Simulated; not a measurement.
A series of calculations on Li₈CaCl₁₀

### Relaxation

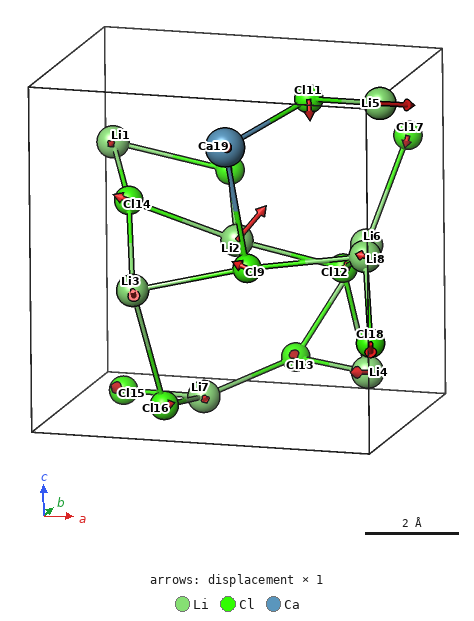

A relaxation of an amorphous cell of composition Li8CaCl10 (coarse preliminary run). The starting structure is drawn; red arrows show the displacements (the part carried along by the change of the cell is left out), at their true length.

A ball-and-stick model of the cell of the calculation (origin shifted), seen slightly off an axis.

Case: the quenched liquid.

The calculation used DFT PBE, scalar-relativistic, plane waves, PAW. Set-up: plane-wave cutoff 420 eV; k-point mesh 1 × 1 × 1; occupations gaussian; smearing width 0.1 eV; mesh shifted by (0.25, 0.25, 0.25); no spin polarisation; cell and atoms relaxed; force threshold 0.04 eV/Å; at most 70 steps.

**Atoms of which element are displaced furthest, and by how much?**

Lithium: up to 1.05 Å, against 0.57 Å for chlorine.

**What did the optimiser do to the structure, and how much energy did it gain?**

The energy falls by 52.7 meV per atom in 17 accepted moves (21 points after the start). The largest force component left free by the constraints goes from 0.75 to 0.011 eV/Å. The pressure goes from 0.24 to 0.01 GPa. The line search rejected the trial steps at points 4, 10, 18 of the run, counted from 0. The SCF was repeated once at an unchanged geometry on a basis and grid sized afresh for the cell, which shifted the energy by less than 0.05 meV per atom at most. The atom that moves furthest relative to the cell is a Li atom (1.05 Å along [2 0 3]). By element the largest moves are Li 1.05 Å, Cl 0.57 Å, Ca 0.29 Å. The volume changes by −0.4 %, with a 7.624 → 7.903 Å (+3.7 %), b 7.327 → 7.253 Å (−1.0 %), c 7.686 → 7.441 Å (−3.2 %), α 92.3° → 90.6°, β 90.6° → 89.7°, γ 92.9° → 90.0°. Among the contacts that change: Cl–Li 3.904 → 2.473 Å, Cl–Li 3.711 → 2.497 Å, Cl–Li 3.469 → 2.527 Å, Cl–Li 2.547 → 3.478 Å. New near contacts form: Cl–Li (3.23 → 2.47 Å), Cl–Li (3.47 → 2.53 Å), Cl–Li (3.71 → 2.50 Å), Cl–Li (3.90 → 2.47 Å). Near contacts open: Cl–Li (2.49 → 3.39 Å), Cl–Li (2.55 → 3.48 Å). Among the angles between lasting bonds that change: Cl–Li–Cl 134.6° → 170.9°, Cl–Li–Cl 107.0° → 139.0°, Li–Cl–Ca 161.0° → 133.0°.

Limits of the set-up: the periodic images lie only 7.3 Å apart, so the values are limited by the cell's size.

### Dynamics

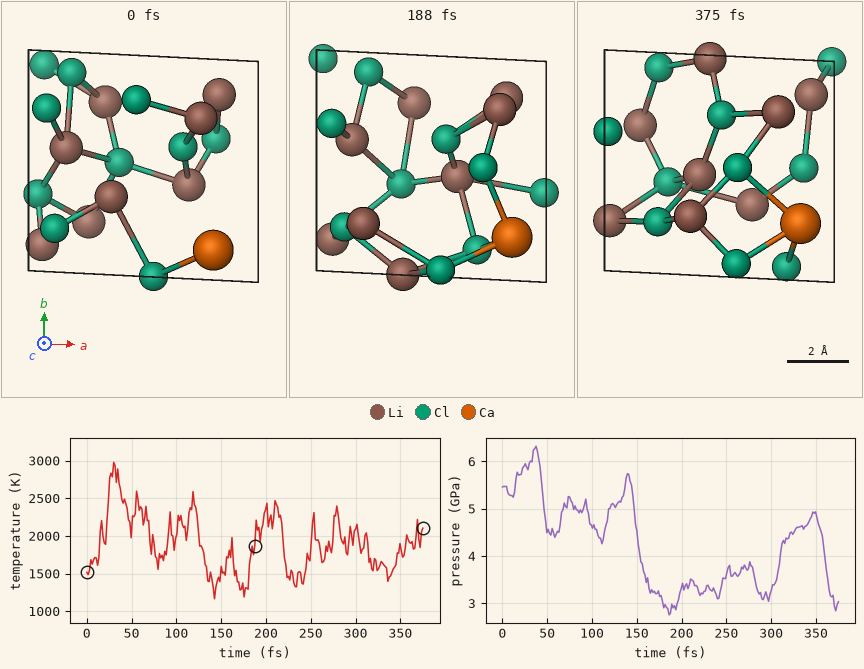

Molecular dynamics of an amorphous cell of composition Li₈CaCl₁₀ (19 atoms in the cell), 375 fs long. Frames and the history of the run. The picture is a ball-and-stick view of the simulation cell, seen along the c axis. Atoms that leave the cell re-enter on the other side. Bonds to atoms that aren't drawn are left out.

Theory: DFT PBE, scalar-relativistic, plane waves, PAW. Settings: plane-wave cutoff 420 eV; k-point mesh 1 × 1 × 1; Fermi-Dirac smearing 0.138 eV; volume 1.05 times that of the reference cell; set temperature 1600 K; time step 1.5 fs.

Input file:
```yaml
crystal:
  lattice:
    - [7.621665, -0.188185, -0.03944]
    - [-0.188185, 7.322783, -0.152923]
    - [-0.03944, -0.152923, 7.684223]
  atoms:
    - { symbol: Li, position: [0.3561699188, 0.3501214212, 0.7039188387] }
    - { symbol: Li, position: [0.8264998015, 0.8364083807, 0.4438601104] }
    - { symbol: Li, position: [0.694246113, 0.4214892953, 0.2149749359] }
    - { symbol: Li, position: [0.3303117667, 0.777451364, 0.1740253656] }
    - { symbol: Li, position: [0.2584332736, 0.2310555811, 0.0417652992] }
    - { symbol: Li, position: [0.0558182636, 0.1178030447, 0.2658834246] }
    - { symbol: Li, position: [0.7471869488, 0.7258576898, 0.8357755874] }
    - { symbol: Li, position: [0.1602102905, 0.5616693936, 0.453329974] }
    - { symbol: Cl, position: [0.0368831378, 0.3456069038, 0.2050473811] }
    - { symbol: Cl, position: [0.5401321326, 0.9988362222, 0.611769907] }
    - { symbol: Cl, position: [0.0746236582, 0.7366947505, 0.7057085203] }
    - { symbol: Cl, position: [0.184206121, 0.903388199, 0.4161953989] }
    - { symbol: Cl, position: [0.0644494836, 0.9325324071, 0.0324851252] }
    - { symbol: Cl, position: [0.6685423328, 0.5923854448, 0.4953922689] }
    - { symbol: Cl, position: [0.465252935, 0.795126199, 0.919883135] }
    - { symbol: Cl, position: [0.8127194383, 0.6365427448, 0.1122540952] }
    - { symbol: Cl, position: [0.1095736347, 0.1937729589, 0.708835805] }
    - { symbol: Cl, position: [0.3910862323, 0.5073377796, 0.2279304382] }
    - { symbol: Ca, position: [0.800608975, 0.1314300874, 0.9068875171] }
  symmetry: { detect: false }
basis:
  ecutwfc: 420
  xc_grid: 1
kpoints:
  mp_grid: { grid: [1, 1, 1], shift: [0.0, 0.0, 0.0] }
hamiltonian:
  xc: pbe
scf:
  occupations: { method: fermi_dirac, width: 0.1379 }
  lower_state_search: "off"
  convergence: { dr2_threshold: 1.0e-05 }
output:
  forces: true
  stress: true
md:
  timestep: 1.5
  n_steps: 250
  ensemble: nvt_langevin
  friction: 0.03
  temperature: 1600.0
  initial_velocities: maxwell_boltzmann
  seed: 80435
```

Command:
```bash
dft run input.yaml --threads 2 --pin off --max-ram 5120MiB --backend cpu --events-out ev --progress --plain --runs-dir out
```

### What happens in this trajectory?

In the second half of the run the atoms are, in the root-mean-square, this far from where they began (common drift taken out): Li 1.49 Å, Cl 1.46 Å, Ca 1.00 Å. That is a large part of the typical shortest distance between atoms in the first frame, about 2.2 Å and still growing: the atoms leave their places as in a liquid. The mean temperature in the second half is 1859 K (standard deviation 278 K). The potential energy in the second half lies on average 381 meV per atom below the first frame. The first frame is far from relaxed (forces up to 5.4 eV/Å), so much of the motion is the structure settling. The mean pressure there is 3.7 GPa.

Limits of the set-up: the periodic images lie only 7.3 Å apart, so the values are limited by the cell's size.

The run took 6 min on 2 threads of Arm Neoverse N1, on a shared host, peak memory 0.43 GiB.

### Dynamics

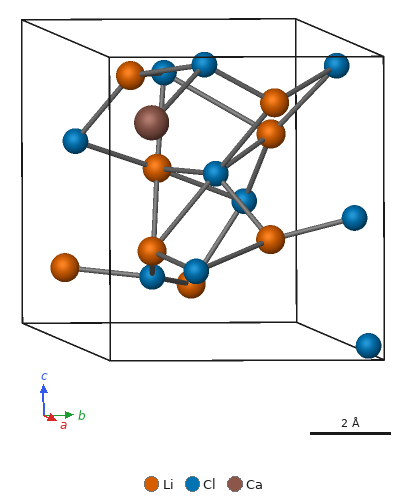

Starting frame of a dynamics run of an amorphous cell of composition Li$_{8}$CaCl$_{10}$ (19 atoms in the cell). It starts from the last geometry of an earlier run, with fresh velocities. The picture is a ball-and-stick view of the simulation cell, seen slightly off an axis. Bonds to atoms that aren't drawn are left out.

Method: DFT PBE, scalar-relativistic, plane waves, PAW.

Input
```yaml
crystal:
  lattice:
    - [7.621665, -0.188185, -0.03944]
    - [-0.188185, 7.322783, -0.152923]
    - [-0.03944, -0.152923, 7.684223]
  atoms:
    - { symbol: Li, position: [0.2883898015, 0.8111577186, 0.6536068965] }
    - { symbol: Li, position: [0.6779739384, 0.6839070535, 0.3540632032] }
    - { symbol: Li, position: [0.5777330255, 0.283477721, 0.3046506676] }
    - { symbol: Li, position: [0.0490976967, 0.5948799273, 0.1297715919] }
    - { symbol: Li, position: [0.3985376915, 0.2640323991, 0.8611361022] }
    - { symbol: Li, position: [0.1884488911, 0.090030693, 0.2027438244] }
    - { symbol: Li, position: [0.6837578796, 0.6979060241, 0.8056578192] }
    - { symbol: Li, position: [0.1361454683, 0.4442892103, 0.522329298] }
    - { symbol: Cl, position: [0.9007504539, 0.340922852, 0.2780723029] }
    - { symbol: Cl, position: [0.7476938888, 0.9680828967, 0.4332393191] }
    - { symbol: Cl, position: [0.1030500232, 0.4803397096, 0.8331658957] }
    - { symbol: Cl, position: [0.1029086804, 0.7716595702, 0.4091933016] }
    - { symbol: Cl, position: [0.9740251734, 0.9454508992, 0.0400343266] }
    - { symbol: Cl, position: [0.4608973521, 0.5538934801, 0.5446340393] }
    - { symbol: Cl, position: [0.4883621859, 0.9873725504, 0.9027613608] }
    - { symbol: Cl, position: [0.7012602493, 0.4368443398, 0.9342723706] }
    - { symbol: Cl, position: [0.2237186561, 0.1183461119, 0.6238921612] }
    - { symbol: Cl, position: [0.3153395574, 0.3676218227, 0.1872439601] }
    - { symbol: Ca, position: [0.9132468965, 0.1760144185, 0.7696290957] }
  symmetry: { detect: false }
basis:
  ecutwfc: 420
  xc_grid: 1
kpoints:
  mp_grid: { grid: [1, 1, 1], shift: [0.0, 0.0, 0.0] }
hamiltonian:
  xc: pbe
scf:
  occupations: { method: fermi_dirac, width: 0.0552 }
  lower_state_search: "off"
  convergence: { dr2_threshold: 1.0e-05 }
output:
  forces: true
  stress: true
md:
  timestep: 1.5
  n_steps: 250
  ensemble: nvt_langevin
  friction: 0.03
  temperature: 640.0
  initial_velocities: maxwell_boltzmann
  seed: 80438
```

Launched with:
```bash
dft run input.yaml --threads 2 --pin off --max-ram 5120MiB --backend cpu --events-out ev --progress --plain --runs-dir out
```

Question: What does the trajectory do?

Answer: Over the second half the temperature averages 684 K (spread ±107 K). The potential energy still changes at the end, so equilibrium isn't shown. The potential energy in the second half lies on average 99.1 meV per atom below the first frame. The mean pressure there is 1.3 GPa. In the second half of the run the atoms are, in the root-mean-square, this far from where they began (common drift taken out): Li 1.14 Å, Cl 0.67 Å, Ca 0.35 Å. Against the typical shortest distance between atoms in the first frame, about 2.3 Å, the Li and Cl atoms make wide excursions, while the Ca atoms stay at their sites; the run is too short to say whether this is diffusion. 2 of the 19 free atoms end more than three quarters of that spacing from the start.

Along the run (each row but the first and the last is the mean over the interval that it begins):

```json
{"time (fs)": "0.0", "potential energy (meV/atom)": "0.0", "T (K)": "606", "p (GPa)": "1.1"}
{"time (fs)": "46.5", "potential energy (meV/atom)": "-76.1", "T (K)": "715", "p (GPa)": "1.2"}
{"time (fs)": "93.0", "potential energy (meV/atom)": "-68.1", "T (K)": "772", "p (GPa)": "1.5"}
{"time (fs)": "139.5", "potential energy (meV/atom)": "-82.0", "T (K)": "586", "p (GPa)": "1.5"}
{"time (fs)": "186.0", "potential energy (meV/atom)": "-100.9", "T (K)": "651", "p (GPa)": "1.1"}
{"time (fs)": "232.5", "potential energy (meV/atom)": "-109.1", "T (K)": "622", "p (GPa)": "1.1"}
{"time (fs)": "279.0", "potential energy (meV/atom)": "-91.3", "T (K)": "749", "p (GPa)": "1.1"}
{"time (fs)": "325.5", "potential energy (meV/atom)": "-94.5", "T (K)": "718", "p (GPa)": "1.9"}
{"time (fs)": "372.0", "potential energy (meV/atom)": "-100.4", "T (K)": "611", "p (GPa)": "2.0"}
```

The paths of the atoms:

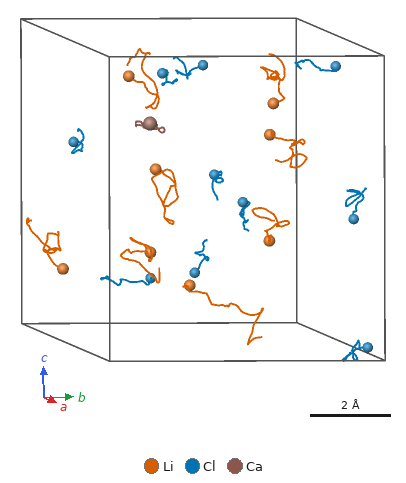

Limits of the set-up: the periodic images lie only 7.3 Å apart, so the values are limited by the cell's size.

The run took 5.3 min on 2 threads of Arm Neoverse N1 (shared host), peak memory 0.41 GiB.
